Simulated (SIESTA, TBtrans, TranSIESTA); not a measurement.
# Green-function transport: 2 layers of graphene between Ni(111) leads, 3.2 Å off each face, part 2 of 4

How much does the conductance of 2 layers of graphene between Ni(111) leads, 3.2 Å off each face change when one lead's moments are turned? The current runs along the third cell vector; the first and last atoms are layers of the leads.

SIESTA 5.4.2, TranSIESTA 5.4.2 and TBtrans 5.4.2; LDA, numerical atomic orbitals (SZP), PseudoDojo norm-conserving files converted to PSML; Green functions with half-infinite leads (the session's first sound run).

So far. Step 2 (One principal layer of the lead): SIESTA lists orbital radii in bohr. The longest on the lead's atoms, 6.13 bohr, is 3.24 Å, so two such orbitals overlap up to 6.49 Å; the nearest atoms of layers two apart are 14.30 Å apart. The projectors of the pseudopotentials let the Hamiltonian reach a little farther than the overlap.

### 3. Self-consistent junction, 0 V, case parallel

This step: LDA, numerical atomic orbitals (SZP), PseudoDojo norm-conserving files converted to PSML; open system by non-equilibrium Green functions (TranSIESTA 5.4.2).

Now the junction itself. A periodic cycle gives a start, then the density is found from Green functions with open boundaries, summed on a complex contour that starts below the deepest valence shell.

Contents of DEV.fdf:

```
SystemLabel DEV
NumberOfAtoms 24
NumberOfSpecies 2
%block ChemicalSpeciesLabel
  1 28 Ni
  2 6 C
%endblock ChemicalSpeciesLabel
LatticeConstant 1.0 Ang
%block LatticeVectors
  2.489016 0.000000 0.000000
  1.244508 2.155551 0.000000
  0.000000 0.000000 48.343186
%endblock LatticeVectors
AtomicCoordinatesFormat Ang
%block AtomicCoordinatesAndAtomicSpecies
  0.000000 0.000000 1.016136 1
  1.244508 0.718517 3.048409 1
  2.489016 1.437034 5.080682 1
  0.000000 0.000000 7.112955 1
  1.244508 0.718517 9.145228 1
  2.489016 1.437034 11.177501 1
  0.000000 0.000000 13.209774 1
  1.244508 0.718517 15.242047 1
  2.489016 1.437034 17.274320 1
  2.489016 1.437034 20.474320 2
  0.000000 0.000000 20.474320 2
  1.244508 0.718517 23.804320 2
  2.489016 1.437034 23.804320 2
  1.244508 0.718517 27.004320 1
  2.489016 1.437034 29.036593 1
  0.000000 0.000000 31.068866 1
  1.244508 0.718517 33.101139 1
  2.489016 1.437034 35.133412 1
  0.000000 0.000000 37.165685 1
  1.244508 0.718517 39.197958 1
  2.489016 1.437034 41.230231 1
  0.000000 0.000000 43.262504 1
  1.244508 0.718517 45.294777 1
  2.489016 1.437034 47.327050 1
%endblock AtomicCoordinatesAndAtomicSpecies
%block DM.InitSpin
  1 0.70
  2 0.70
  3 0.70
  4 0.70
  5 0.70
  6 0.70
  7 0.70
  8 0.70
  9 0.70
  14 0.70
  15 0.70
  16 0.70
  17 0.70
  18 0.70
  19 0.70
  20 0.70
  21 0.70
  22 0.70
  23 0.70
  24 0.70
%endblock DM.InitSpin
XC.Functional LDA
XC.Authors PW92
PAO.BasisSize SZP
PAO.EnergyShift 0.01 Ry
PAO.SplitNorm 0.15
Mesh.Cutoff 300 Ry
ElectronicTemperature 300 K
Spin polarized
MaxSCFIterations 200
SCF.MustConverge true
SCF.DM.Tolerance 0.002
SCF.H.Tolerance 0.03 eV
TS.SCF.DM.Tolerance 0.0001
TS.SCF.H.Tolerance 2.205e-04 Ry
SCF.Mixer.Method Pulay
SCF.Mixer.Weight 0.05
SCF.Mixer.History 10
WriteMullikenPop 1
%block kgrid.MonkhorstPack
  10 0 0 0.0
  0 10 0 0.0
  0 0 2 0.0
%endblock kgrid.MonkhorstPack
%block TS.Elecs
  Left
  Right
%endblock TS.Elecs
%block TS.Elec.Left
  HS ELEC.TSHS
  DM-init bulk
  chemical-potential Left
  semi-inf-direction -A3
  electrode-position 1
  bulk true
  Eta 0.0001 eV
  Out-of-core true
  tbt.Out-of-core false
%endblock TS.Elec.Left
%block TS.Elec.Right
  HS ELEC.TSHS
  DM-init bulk
  chemical-potential Right
  semi-inf-direction +A3
  electrode-position end -1
  bulk true
  Eta 0.0001 eV
  Out-of-core true
  tbt.Out-of-core false
%endblock TS.Elec.Right
%block TS.ChemPots
  Left
  Right
%endblock TS.ChemPots
%block TS.ChemPot.Left
  mu V/2
  contour.eq
    begin
      C-Left
      T-Left
    end
%endblock TS.ChemPot.Left
%block TS.Contour.C-Left
  part circle
  from -130.0 eV + V/2 to -10 kT + V/2
  points 40
  method g-legendre
%endblock TS.Contour.C-Left
%block TS.Contour.T-Left
  part tail
  from prev to inf
  points 10
  method g-fermi
%endblock TS.Contour.T-Left
%block TS.ChemPot.Right
  mu -V/2
  contour.eq
    begin
      C-Right
      T-Right
    end
%endblock TS.ChemPot.Right
%block TS.Contour.C-Right
  part circle
  from -130.0 eV - V/2 to -10 kT - V/2
  points 40
  method g-legendre
%endblock TS.Contour.C-Right
%block TS.Contour.T-Right
  part tail
  from prev to inf
  points 10
  method g-fermi
%endblock TS.Contour.T-Right
TS.Elecs.Neglect.Principal true
TS.Contours.Eq.Pole 2.5 eV
%block TS.Contours.nEq
  neq
%endblock TS.Contours.nEq
%block TS.Contour.nEq.neq
  part line
  from -|V|/2 - 5 kT to |V|/2 + 5 kT
  delta 0.02 eV
  method mid-rule
%endblock TS.Contour.nEq.neq
Diag.ParallelOverK true
SaveElectrostaticPotential true
DM.UseSaveDM true
SolutionMethod transiesta
TS.Voltage 0 eV
TS.SCF.dQ.Converge false
TS.Contours.nEq.Eta 0.005 eV
```

The run is started by

```console
$ OMP_NUM_THREADS=1 mpirun -n 4 siesta DEV.fdf > parallel.scf0.out
```

What it wrote:

```text
[set-up: chosen lines alone; mixer, timer, moment and ruler lines and repeats of a warning are left out throughout]
                           *  WELCOME TO SIESTA  *
reinit: Reading from file DEV.fdf
reinit: System Label: DEV
Semicore shell(s) with  8 electrons included in the valence for Ni
# WARNING: This information might be incomplete!
siesta: System type = bulk
initatomlists: Number of atoms, orbitals, and projectors:     24   296   392
redata: Spin configuration                          = collinear
redata: Mesh Cutoff                                 =   300.0000 Ry
redata: Max. number of SCF Iter                     =      200
Total number of electrons:   376.000000
siesta: k-grid: Number of k-points = 116
Electrode: Left has very few k-points in the semi-infinite direction, at least 20 is recommended.
ts: Voltage                                         =    0.0000 Volts
ts: Electronic temperature                          =  300.000000 K
ts: Solution method                                 =    BTD
ts:           >> Electrodes <<
ts: >> Left
ts:   Semi-infinite direction for electrode         = negative wrt. E3
ts:   Chemical shift                                =    0.000000 eV
ts:   Electronic temperature                        =  300.000000 K
ts:   Bulk H, S in electrode region                 =    T
ts: >> Right
ts:   Semi-infinite direction for electrode         = positive wrt. E3
ts:   Chemical shift                                =    0.000000 eV
ts:   Electronic temperature                        =  300.000000 K
ts:   Bulk H, S in electrode region                 =    T
ts:            >> Residual contour <<
ts:    Number of poles                              =   16
ts:          >> Equilibrium contour <<
 Left principal cell is perfect!
 Right principal cell is perfect!
Attempting to read DM, EDM from TSDE file... Failed...
Attempting to read DM from file... Failed...
transiesta: Initialization run using siesta
InitMesh: MESH = 24 x 24 x 512 = 294912
InitMesh: Mesh cutoff (required, used) =   300.000   310.007 Ry
[...]
iscf     Eharris(eV)        E_KS(eV)     FreeEng(eV)     dDmax    Ef(eV) dHmax(eV)
   scf:    1   -89857.097975   -91186.162468   -91186.217857  0.903800 -1.405262606.133386
   scf:    2   476413.688307    91205.263140    91205.239685  1.468955 13.553219**********
   scf:    3  -102236.272194   -89028.274891   -89028.348291  1.487851 -2.144672387.895091
   scf:    4   -80021.770767   -89140.740120   -89140.814531  0.638499 -1.232814696.210614
   scf:    5   -79743.875166   -87817.062826   -87817.128951  0.386419 -1.466711**********
   scf:    6   -89808.418480   -90575.538315   -90575.624518  0.194499 -1.566558645.386793
   scf:    7   -91194.380685   -91663.734475   -91663.811577  0.270898 -1.875894230.802607
   scf:    8   -91331.910997   -91621.343900   -91621.416349  0.122513 -1.908178302.439743
   scf:    9   -91864.605487   -91823.729399   -91823.804001  0.131919 -1.959232 78.263788
   scf:   10   -91814.911395   -91824.142543   -91824.213202  0.060834 -2.111170 60.730766
   scf:   11   -91782.963245   -91815.171538   -91815.243877  0.067347 -2.214225110.564988
   scf:   12   -91853.964836   -91846.420284   -91846.494576  0.070141 -2.450159 47.049622
[... 73 further cycles ...]
ts-scf:   14  -108983.304753  -108983.298578  -108983.298578  0.000262 -3.912183  0.077006
ts-q:         D        E1        C1        E2        C2         dQ    Qup-Qdn
ts-q:   159.800   107.795     0.200   107.795     0.204 -0.361E-03  0.143E+02
ts-scf:   15  -108983.300169  -108983.299319  -108983.299319  0.000039 -3.912183  0.041559
ts-q:   159.800   107.795     0.200   107.795     0.204 -0.329E-03  0.143E+02
ts-scf:   16  -108983.302954  -108983.301132  -108983.301132  0.000038 -3.912183  0.032164
ts-q:   159.801   107.795     0.200   107.795     0.204 -0.181E-03  0.143E+02
ts-scf:   17  -108983.302637  -108983.301859  -108983.301859  0.000041 -3.912183  0.016845
ts-q:   159.801   107.795     0.200   107.795     0.204 -0.152E-03  0.143E+02
ts-scf:   18  -108983.303159  -108983.302504  -108983.302504  0.000043 -3.912183  0.019056
ts-q:   159.800   107.795     0.200   107.795     0.204 -0.218E-03  0.143E+02
ts-scf:   19  -108983.300246  -108983.301387  -108983.301387  0.000030 -3.912183  0.020405
ts-q:   159.800   107.795     0.200   107.795     0.204 -0.179E-03  0.143E+02
ts-scf:   20  -108983.300159  -108983.300766  -108983.300766  0.000043 -3.912183  0.017103
ts-q:   159.801   107.795     0.200   107.795     0.204 -0.138E-03  0.143E+02
ts-scf:   21  -108983.301268  -108983.301010  -108983.301010  0.000012 -3.912183  0.012372
ts-q:   159.801   107.795     0.200   107.795     0.204  0.113E-04  0.143E+02
ts-scf:   22  -108983.301366  -108983.301163  -108983.301163  0.000024 -3.912183  0.010032
ts-q:   159.801   107.795     0.200   107.795     0.204 -0.806E-04  0.143E+02
ts-scf:   23  -108983.300499  -108983.300847  -108983.300847  0.000011 -3.912183  0.009051
ts-q:   159.801   107.795     0.200   107.795     0.204 -0.110E-03  0.143E+02
ts-scf:   24  -108983.300129  -108983.300493  -108983.300493  0.000008 -3.912183  0.012166
ts-q:   159.801   107.795     0.200   107.795     0.204 -0.397E-04  0.143E+02
ts-scf:   25  -108983.299814  -108983.300142  -108983.300142  0.000023 -3.912183  0.002978
SCF Convergence by DM+H criterion
max |DM_out - DM_in|         :     0.0000229138
max |H_out - H_in|      (eV) :     0.0029775820
     Q(TS) - Q(dev)          :    -0.0000397075
SCF cycle converged after 25 iterations
[...]
siesta: E_KS(eV) =           -91859.8934
[...]
Max    0.579526    constrained
[...]
Max    0.579526    constrained
[...]
transiesta: Charge distribution, target =    376.00000
Total charge                  [Q]  :    195.17222    180.82774    375.99996
Device                        [D]  :     82.83025     76.97038
Left                          [E1] :    56.01431     51.78102
Left                 / device [C1] :     0.10409      0.09619
Right                         [E2] :    56.01431     51.78102
Right                / device [C2] :     0.10448      0.09923
Other                         [O]  :      0.10477      0.09989
Excess charge                [dQ]  : -3.97075E-05
[...]
siesta: Final energy (eV):
siesta:  Band Struct. =  -13736.450123
siesta:       Kinetic =   43771.469014
siesta:       Hartree =  154881.531219
siesta:         Edftu =       0.000000
siesta:       Eso     =       0.000000
siesta:    Ext. field =       0.000000
siesta:         Exch. =  -10907.270020
siesta:         Corr. =    -874.561281
siesta:     Bulk bias =       0.000000
siesta:   Exch.-corr. =  -11781.831301
siesta:  Ion-electron = -354976.656362
siesta:       Ion-ion =   76245.594062
siesta:       Ekinion =       0.000000
siesta: D3 dispersion =       0.000000
siesta:         Total =  -91859.893367
ts:         E-dN  =       0.000000
ts:     Band Stru =   -5611.364764
ts:       Kinetic =   17769.615601
ts:      Ion-elec = -346098.209722
ts:         Total = -108983.300142
siesta:         Fermi =      -3.912183
siesta: Atomic forces (eV/Ang):
siesta:      1   -0.000000    0.000000    0.005689
siesta:      2    0.000000   -0.000000   -0.001188
siesta:      3    0.000000    0.000000    0.005131
siesta:      4    0.000000   -0.000000    0.003080
siesta:      5   -0.000000   -0.000000   -0.052278
siesta:      6    0.000000    0.000000    0.125803
siesta:      7   -0.000000   -0.000000    0.078591
siesta:      8   -0.000000    0.000000    0.123090
siesta:      9    0.000000   -0.000000   -0.578746
siesta:     10    0.000000    0.000001   -0.098983
siesta:     11    0.000000   -0.000001   -0.100463
siesta:     12    0.000000    0.000001    0.115636
siesta:     13    0.000000   -0.000001    0.080161
siesta:     14    0.000000    0.000000    0.579526
siesta:     15    0.000000    0.000000   -0.133156
siesta:     16   -0.000000   -0.000000   -0.057845
siesta:     17   -0.000000   -0.000000   -0.017282
siesta:     18   -0.000000    0.000000   -0.015605
siesta:     19    0.000000   -0.000000   -0.047471
siesta:     20   -0.000000    0.000000    0.000198
siesta:     21   -0.000000    0.000000   -0.003222
siesta:     22   -0.000000   -0.000000   -0.005233
siesta:     23   -0.000000    0.000000    0.001086
siesta:     24    0.000000   -0.000000   -0.005791
siesta: ----------------------------------------
siesta:    Tot    0.000000    0.000000    0.000730
[...]
WARNING: BASIS_ENTHALPY and BASIS_HARRIS_ENTHALPY files are deprecated. They will be removed in future releases.
[...]
Mulliken Atomic Populations:
Atom #   charge [q] valence [e]      Sz [e]  Species
     1     0.000007   17.999993    0.706364  Ni
     2    -0.000014   18.000014    0.706360  Ni
     3     0.000007   17.999993    0.706364  Ni
     4     0.000007   17.999993    0.706364  Ni
     5     0.000117   17.999883    0.706314  Ni
     6     0.002067   17.997933    0.707919  Ni
     7    -0.022579   18.022579    0.712085  Ni
     8    -0.113294   18.113294    0.751059  Ni
     9     0.167123   17.832877    0.785023  Ni
    10    -0.018209    4.018209   -0.009184  C
    11    -0.015583    4.015583   -0.010546  C
    12    -0.017923    4.017923   -0.009270  C
    13    -0.014337    4.014337   -0.009323  C
    14     0.166367   17.833633    0.785938  Ni
    15    -0.112647   18.112647    0.749729  Ni
    16    -0.015927   18.015927    0.714222  Ni
    17    -0.003873   18.003873    0.703562  Ni
    18    -0.001742   18.001742    0.703150  Ni
    19     0.000502   17.999498    0.706532  Ni
    20    -0.000035   18.000035    0.706377  Ni
    21     0.000007   17.999993    0.706364  Ni
    22     0.000007   17.999993    0.706364  Ni
    23    -0.000014   18.000014    0.706360  Ni
    24     0.000007   17.999993    0.706364  Ni
-------------------------------------------
 Total     0.000040               14.344485
[...]
Job completed
Job completed
```

Elapsed: 12 min, on 4 MPI ranks of Arm Neoverse V1, shared host; peak memory 0.91 GiB.

This step gave:

- orbitals: 296
- excess charge of the open region: -3.97e-5 e

Mulliken moment by atom:

```
atom  Mulliken moment (μB)
 Ni1                 0.706
 Ni2                 0.706
 Ni3                 0.706
 Ni4                 0.706
 Ni5                 0.706
 Ni6                 0.708
 Ni7                 0.712
 Ni8                 0.751
 Ni9                 0.785
 C10                -0.009
 C11                -0.010
 C12                -0.010
 C13                -0.009
Ni14                 0.786
Ni15                 0.750
Ni16                 0.714
Ni17                 0.704
Ni18                 0.703
Ni19                 0.707
Ni20                 0.706
Ni21                 0.706
Ni22                 0.706
Ni23                 0.706
Ni24                 0.706
```

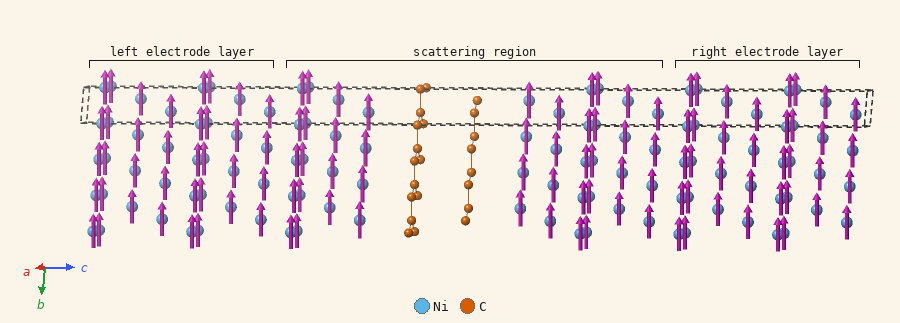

Mulliken moment as arrows, the longest 0.786 μB. Up and down stand for the sign. Arrows give size and sign along the axis of quantisation, drawn up and down the page. Bonds to atoms that aren't drawn are left out. 1×4×1 cells are drawn. Some periodic images of atoms are drawn too.

The potential energy less E_F, planar mean oscillates, so the rows of the table below give means over windows of 2.08 Å about each position, cut where the curve ends. Its first 14 maxima inside the range that stand out by 2 % of the span (Å: eV): 2.1: -0.922, 4.1: -0.872, 6.1: -0.914, 8.2: -1.06, 10.2: -0.908, 12.3: -1.06, 14.2: -1.03, 16.3: -1.25, 19.1: 4.38, 22.1: 5.38, 25.3: 4.39, 28.0: -1.11, 30.0: -0.953, 32.1: -0.885. Its first 14 minima: 0.9: -27.6, 3.0: -28.2, 5.0: -27.5, 7.1: -28.2, 9.2: -28.3, 11.1: -28.1, 13.2: -28.3, 15.2: -28.1, 17.3: -28.3, 20.5: -27.5, 23.9: -26.7, 27.1: -27.2, 29.1: -28.1, 31.2: -27.3.

Electrostatic, planar mean. Potential energy less E_F, planar mean against z; means over each step:

```
z (Å)  potential energy less E_F, planar mean (eV)
 1.04                                        -11.4
 3.12                                        -11.4
 5.20                                        -11.5
 7.28                                        -11.4
 9.36                                        -11.5
11.44                                        -11.5
13.52                                        -11.5
15.60                                        -11.6
17.68                                        -10.0
19.76                                        -7.42
21.84                                         1.46
23.92                                        -10.3
26.00                                        -4.05
28.08                                        -12.2
30.16                                        -12.0
32.24                                        -12.0
34.32                                        -11.9
36.40                                        -11.9
38.48                                        -11.9
40.56                                        -11.8
42.64                                        -11.7
44.72                                        -11.7
46.80                                        -11.6
```

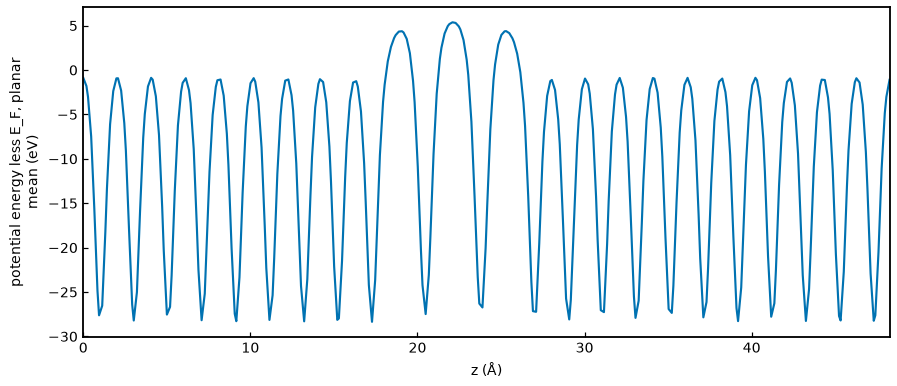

Potential energy less E_F, planar mean, plotted against z.

The open region is not held to a fixed charge; it ends 4.0e-5 electron under neutrality, which is small.

[end of part 2 of 4]

[Logs are printed without paths, hosts, clocks, repeated set-up lines and the standing remarks that a program may print on its own settings, such as how far it seeks lower states.]

[Hosts, paths, dates, database ids (printed as entryN), source tags and the programs' standing remarks are cut or masked in the printed files.]

[The hand estimate by Mott's formula is printed only where it lies within 25 % of the full integral.]
